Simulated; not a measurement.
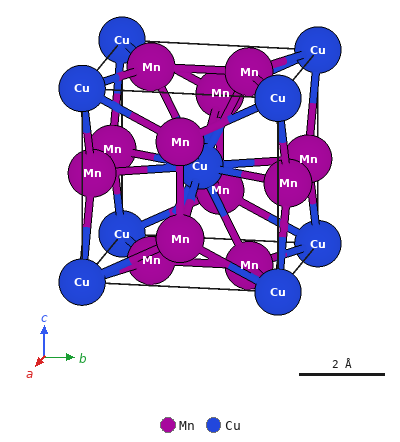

**Figure 1.** The starting structure (ball-and-stick view of the cell of the calculation, seen slightly off an axis). Near neighbours in the crystal (not all of them lie inside the picture): Mn has 4 Cu at 2.66 Å and 2 Mn at 2.38 Å; Cu has 12 Mn at 2.66 Å.

**Geometry relaxation of Mn3Cu (part 1 of 3)**

Mn3Cu (Pm-3n, 8 atoms in the cell), computed with DFT PBE, scalar-relativistic, plane waves, PAW, spin-polarised.

The structure was made by swapping elements on the sites of another compound; it need not be a known phase. It belongs to a series of runs on one base structure; here: A15 type (Pm-3n, No. 223).

Input file
```yaml
crystal:
  lattice:
    - [4.7545597345, 0.0, 0.0]
    - [0.0, 4.7545597345, 0.0]
    - [0.0, 0.0, 4.7545597345]
  atoms:
    - { symbol: Mn, position: [0.0, 0.5, 0.25], spin: 2.83 }
    - { symbol: Mn, position: [0.0, 0.5, 0.75], spin: 2.83 }
    - { symbol: Mn, position: [0.25, 0.0, 0.5], spin: 2.83 }
    - { symbol: Mn, position: [0.75, 0.0, 0.5], spin: 2.83 }
    - { symbol: Mn, position: [0.5, 0.75, 0.0], spin: 2.83 }
    - { symbol: Mn, position: [0.5, 0.25, 0.0], spin: 2.83 }
    - { symbol: Cu, position: [0.0, 0.0, 0.0], spin: 0.15 }
    - { symbol: Cu, position: [0.5, 0.5, 0.5], spin: 0.15 }
basis:
  ecutwfc: 420
kpoints:
  mp_grid: { grid: [4, 4, 4] }
hamiltonian:
  xc: pbe
scf:
  occupations: { method: gaussian, width: 0.1 }
  lower_state_search: "off"
output:
  forces: true
  stress: true
  eigenvalues: true
  populations: true
magnetization:
  spin_polarized: true
relax:
  adjacent_minimum: "off"
  f_tol: 0.04
  max_steps: 70
  cell: { stress_tol: 0.4 }
```

Launched with:
```bash
dft run input.yaml --threads 1 --pin off --max-ram 2560MiB --backend cpu --events-out ev --progress --plain --runs-dir out
```

The program's output
```
Engine: dft, x86_64-unknown-linux-gnu
Pseudopotentials: kind: paw
Pseudopotential: Mn, paw, valence charge 15, recommended cutoff 420 eV (normal), Mn.paw
Pseudopotential: Cu, paw, valence charge 19, recommended cutoff 420 eV (normal), Cu.paw
Functional definition: PBE
  parameter kappa = 0.804
  parameter beta = 0.06672455060314922
  exchange = pbe_x(kappa = kappa, mu = beta*pi^2/3)
  correlation = pbe_c(beta = beta)
Crystal: 8 atoms, lattice volume = 107.481 Å³
Basis set: ecut = 420 eV, 2103 PW (Γ), exchange–correlation on 64×64×64 points (8 copies of the dense FFT grid, shifted against one another)
Bands: 88, of which v1, the nominal top of the filled ones, is band 64 counted from 1 (63 counted from 0)
Symmetry: 48 space group operations
Space group: Pm-3n (ITA 223), of the structure as read, at distance tolerance 4.8e-5 Å
Magnetic group: BNS 223.104 (UNI 1606), of the structure as read, at distance tolerance 4.8e-5 Å
k-points: 10 of 64
Non-local potential: Mn, projectors of the file, l = 0: 3, l = 1: 2, l = 2: 3, l = 3: 1
Non-local potential: Cu, projectors of the file, l = 0: 3, l = 1: 2, l = 2: 3, l = 3: 1
PAW form: soft (Blöchl's): semilocal exchange-correlation on the pseudo side does not see the compensation charge
PAW one-centre angular grid: Mn, 590 points (default); XC on 64 Gauss nodes
PAW one-centre angular grid: Cu, 590 points (default); XC on 64 Gauss nodes
Initial density: superposition of atomic densities (chi_scale 0.1, normalization cell)
Starting moments: Σ|m| = 17.28 μB on 8 of 8 sites
Initial wavefunctions: pseudopotential atomic-orbital guess
Functional: x = pbe(κ = 0.804, μ = 0.2195149727645171), c = pbe(β = 0.06672455060314922)
SCF iter   1: F=—  HF=-36660.108295 eV  |F-HF|=—  |Δ(HF+E_count)|=         —  Δρ=4.61e-1 (↑4.61e-1 ↓4.43e-1)  dr2=7.88e2  dr2_m=3.42e0  M=11.070 μB ∫|m|=12.679 μB  β_m=0.30  ethr=3.10e-3  ⟨swp⟩=4.6  Hψ=5207  notcnv=0  defer=22
preconditioner: auto → Kerker (q_TF=auto, 2.809 Å⁻¹)  [metal: Δε(μ)=0.018 eV  Ē_g=6.357 eV  σ=0.100 eV  W_gap=0.10  n_scr=32 (ndim 8)  ℏωp=28.7 eV  f_vac=0.000  D(μ)=23.94/eV (n_scr^D=460)]
spin=Collinear: Kerker preconditioning applied to the charge; magnetization (m = ρ↑ − ρ↓) channel mixes plain (no charge-response kernel on spin).
SCF iter   2: F=—  HF=-36694.995971 eV  |F-HF|=—  |Δ(HF+E_count)|=    3.49e1  Δρ=3.04e-1 (↑3.04e-1 ↓2.18e-1)  dr2=1.64e2  dr2_m=8.87e0  M=8.616 μB ∫|m|=9.134 μB  β_m=0.30  ethr=3.10e-3  ⟨swp⟩=4.5  Hψ=6060  notcnv=0  defer=167
SCF iter   3: F=—  HF=-36647.623999 eV  |F-HF|=—  |Δ(HF+E_count)|=    4.74e1  Δρ=1.42e-1 (↑1.42e-1 ↓1.18e-1)  dr2=4.39e1  dr2_m=1.04e0  M=11.041 μB ∫|m|=11.462 μB  β_m=0.30  ethr=3.10e-3  ⟨swp⟩=3.8  Hψ=4612  notcnv=0  defer=187
SCF iter   4: F=—  HF=-36639.283206 eV  |F-HF|=—  |Δ(HF+E_count)|=    8.34e0  Δρ=2.82e-2 (↑2.82e-2 ↓2.13e-2)  dr2=6.78e-1  dr2_m=3.78e-1  M=13.181 μB ∫|m|=13.543 μB  β_m=1.00  ethr=3.10e-3  ⟨swp⟩=3.2  Hψ=4507  notcnv=0  defer=194
SCF iter   5: F=—  HF=-36639.575186 eV  |F-HF|=—  |Δ(HF+E_count)|=   2.92e-1  Δρ=1.68e-2 (↑1.68e-2 ↓1.66e-2)  dr2=6.15e-1  dr2_m=6.42e-2  M=13.597 μB ∫|m|=14.108 μB  β_m=0.30  ethr=5.30e-4  ⟨swp⟩=2.1  Hψ=2282  notcnv=0  defer=188
SCF iter   6: F=—  HF=-36639.905940 eV  |F-HF|=—  |Δ(HF+E_count)|=   3.31e-1  Δρ=2.43e-2 (↑1.98e-2 ↓2.43e-2)  dr2=1.59e0  dr2_m=2.05e-2  M=13.378 μB ∫|m|=13.917 μB  β_m=0.30  ethr=4.80e-4  ⟨swp⟩=2.6  Hψ=3707  notcnv=0  defer=188
SCF iter   7: F=—  HF=-36639.768805 eV  |F-HF|=—  |Δ(HF+E_count)|=   1.37e-1  Δρ=1.03e-2 (↑1.03e-2 ↓8.97e-3)  dr2=2.48e-2  dr2_m=8.63e-2  M=13.849 μB ∫|m|=14.406 μB  β_m=1.00  ethr=4.80e-4  ⟨swp⟩=2.0  Hψ=3005  notcnv=0  defer=188
SCF iter   8: F=—  HF=-36639.774216 eV  |F-HF|=—  |Δ(HF+E_count)|=   5.41e-3  Δρ=5.20e-3 (↑5.20e-3 ↓4.40e-3)  dr2=4.18e-3  dr2_m=2.04e-2  M=14.129 μB ∫|m|=14.740 μB  β_m=1.00  ethr=1.94e-5  ⟨swp⟩=2.1  Hψ=2606  notcnv=0  defer=188
SCF iter   9: F=—  HF=-36639.837005 eV  |F-HF|=—  |Δ(HF+E_count)|=   6.28e-2  Δρ=9.55e-3 (↑6.43e-3 ↓9.55e-3)  dr2=1.54e-1  dr2_m=1.92e-2  M=14.405 μB ∫|m|=15.046 μB  β_m=0.30  ethr=3.27e-6  ⟨swp⟩=2.5  Hψ=2959  notcnv=0  defer=188
Mixer restart at iter 9: flushing history
spin-set hold released at iteration 9 (site moments contracting): the magnetisation degrees of freedom join the quasi-Newton model from the next iteration; the mixer history was flushed
SCF iter  10: F=—  HF=-36639.870638 eV  |F-HF|=—  |Δ(HF+E_count)|=   3.36e-2  Δρ=4.44e-3 (↑3.22e-3 ↓4.44e-3)  dr2=1.95e-3  dr2_m=1.36e-2  M=14.444 μB ∫|m|=15.099 μB  β_m=0.43  ethr=3.27e-6  ⟨swp⟩=2.4  Hψ=3220  notcnv=0  defer=183
SCF iter  11: F=—  HF=-36639.903834 eV  |F-HF|=—  |Δ(HF+E_count)|=   3.32e-2  Δρ=8.22e-3 (↑8.18e-3 ↓8.22e-3)  dr2=7.86e-2  dr2_m=4.34e-2  M=14.740 μB ∫|m|=15.411 μB  β_m=0.16  ethr=1.52e-6  ⟨swp⟩=2.9  Hψ=3560  notcnv=0  defer=183
SCF iter  12: F=—  HF=-36639.913724 eV  |F-HF|=—  |Δ(HF+E_count)|=   9.89e-3  Δρ=5.72e-3 (↑5.12e-3 ↓5.72e-3)  dr2=2.26e-3  dr2_m=2.75e-2  M=14.840 μB ∫|m|=15.524 μB  β_m=0.23  ethr=1.52e-6  ⟨swp⟩=2.5  Hψ=3155  notcnv=0  defer=183
SCF iter  13: F=—  HF=-36639.937673 eV  |F-HF|=—  |Δ(HF+E_count)|=   2.39e-2  Δρ=5.38e-3 (↑5.38e-3 ↓4.62e-3)  dr2=4.82e-3  dr2_m=2.28e-2  M=15.371 μB ∫|m|=16.078 μB  β_m=0.08  ethr=1.52e-6  ⟨swp⟩=2.0  Hψ=2847  notcnv=0  defer=183
SCF iter  14: F=—  HF=-36639.951546 eV  |F-HF|=—  |Δ(HF+E_count)|=   1.39e-2  Δρ=3.82e-3 (↑2.43e-3 ↓3.82e-3)  dr2=2.91e-3  dr2_m=9.33e-3  M=15.696 μB ∫|m|=16.427 μB  β_m=0.41  ethr=1.52e-6  ⟨swp⟩=2.0  Hψ=3104  notcnv=0  defer=183
SCF iter  15: F=—  HF=-36639.939285 eV  |F-HF|=—  |Δ(HF+E_count)|=   1.23e-2  Δρ=9.91e-3 (↑9.91e-3 ↓8.35e-3)  dr2=7.93e-3  dr2_m=7.73e-2  M=16.672 μB ∫|m|=17.510 μB  β_m=0.50  ethr=1.52e-6  ⟨swp⟩=2.4  Hψ=3383  notcnv=0  defer=183  recentre
SCF iter  16: F=—  HF=-36639.955142 eV  |F-HF|=—  |Δ(HF+E_count)|=   1.59e-2  Δρ=4.91e-3 (↑4.91e-3 ↓4.43e-3)  dr2=9.95e-4  dr2_m=2.09e-2  M=15.756 μB ∫|m|=16.490 μB  β_m=0.64  ethr=1.52e-6  ⟨swp⟩=2.9  Hψ=3583  notcnv=0  defer=179
SCF iter  17: F=—  HF=-36639.966915 eV  |F-HF|=—  |Δ(HF+E_count)|=   1.18e-2  Δρ=3.34e-3 (↑3.34e-3 ↓2.84e-3)  dr2=1.90e-3  dr2_m=8.72e-3  M=16.097 μB ∫|m|=16.858 μB  β_m=0.82  ethr=7.78e-7  ⟨swp⟩=2.0  Hψ=3008  notcnv=0  defer=179
SCF iter  18: F=—  HF=-36639.971113 eV  |F-HF|=—  |Δ(HF+E_count)|=   4.20e-3  Δρ=5.51e-4 (↑5.51e-4 ↓4.13e-4)  dr2=1.04e-4  dr2_m=2.03e-4  M=16.311 μB ∫|m|=17.094 μB  β_m=0.91  ethr=7.78e-7  ⟨swp⟩=2.0  Hψ=2702  notcnv=0  defer=179
SCF iter  19: F=—  HF=-36639.971251 eV  |F-HF|=—  |Δ(HF+E_count)|=   1.38e-4  Δρ=3.92e-4 (↑3.46e-4 ↓3.92e-4)  dr2=8.82e-5  dr2_m=1.03e-4  M=16.318 μB ∫|m|=17.100 μB  β_m=0.96  ethr=8.16e-8  ⟨swp⟩=2.1  Hψ=2675  notcnv=0  defer=179
SCF iter  20: F=—  HF=-36639.971283 eV  |F-HF|=—  |Δ(HF+E_count)|=   3.20e-5  Δρ=2.51e-4 (↑2.51e-4 ↓2.16e-4)  dr2=7.92e-5  dr2_m=2.94e-5  M=16.336 μB ∫|m|=17.120 μB  β_m=0.82  ethr=6.89e-8  ⟨swp⟩=2.0  Hψ=2196  notcnv=0  defer=179
SCF iter  21: F=—  HF=-36639.971289 eV  |F-HF|=—  |Δ(HF+E_count)|=   5.98e-6  Δρ=8.38e-5 (↑8.38e-5 ↓6.29e-5)  dr2=6.78e-7  dr2_m=4.96e-6  M=16.350 μB ∫|m|=17.135 μB  β_m=0.80  ethr=6.19e-8  ⟨swp⟩=2.0  Hψ=2329  notcnv=0  defer=179
SCF iter  22: F=—  HF=-36639.971291 eV  |F-HF|=—  |Δ(HF+E_count)|=   2.54e-6  Δρ=2.47e-5 (↑9.67e-6 ↓2.47e-5)  dr2=9.13e-7  dr2_m=7.28e-8  M=16.346 μB ∫|m|=17.131 μB  β_m=0.90  ethr=5.30e-10  ⟨swp⟩=2.0  Hψ=2882  notcnv=0  defer=179
SCF iter  23: F=-36639.971291 eV  HF=-36639.971291 eV  |F-HF|=1.06e-9  |Δ(HF+E_count)|=   5.98e-8  Δρ=5.15e-6 (↑4.46e-6 ↓5.15e-6)  dr2=9.65e-9  dr2_m=2.02e-8  M=16.346 μB ∫|m|=17.130 μB  ethr=7.81e-11  ⟨swp⟩=9.1  Hψ=8232  notcnv=0
SCF 1 converged in 23 iterations: F = -36639.971291 eV  dr2 = 9.65e-9
  greatest PAW one-centre occupation: 1.001 electrons in one spin orbital (limit 2), on the Mn atom at site 5 (counted from 0), in its partial waves of l = 1
relax step   1: F+E_penalty+E_count = -36639.97129120 eV  Δ(F+E_penalty+E_count) = +0.000e0 eV  max|allowed force component| = 6.867e-18 eV/Å  Δτ_max = 0.0000 Å  P = -8.989 GPa  Ω = 107.481 Å³  (23 SCF iters, dr2 threshold 1.00e-7 eV, accepted)
Crystal: 8 atoms, lattice volume = 101.772 Å³
Basis set: ecut = 420 eV, 1935 PW (Γ), exchange–correlation on 64×64×64 points (8 copies of the dense FFT grid, shifted against one another)
Initial density: handed on by an earlier stage of this run
Starting moments: Σ|m| = 17.28 μB on 8 of 8 sites; this step starts from the density that it was given
Initial wavefunctions: those handed on with the density
iter 1 solved again at ethr=5.39e-4 eV; its pass at ethr=3.10e-3 eV (dr2=6.90e-1 eV) is discarded
```

The PBE cell relaxation behind this (8 atoms in its input) took 2 min on one thread of Intel Xeon Platinum 8375C (Ice Lake), with a peak memory of 0.57 GiB. The host was shared, so the time is rough. The program was a development build.
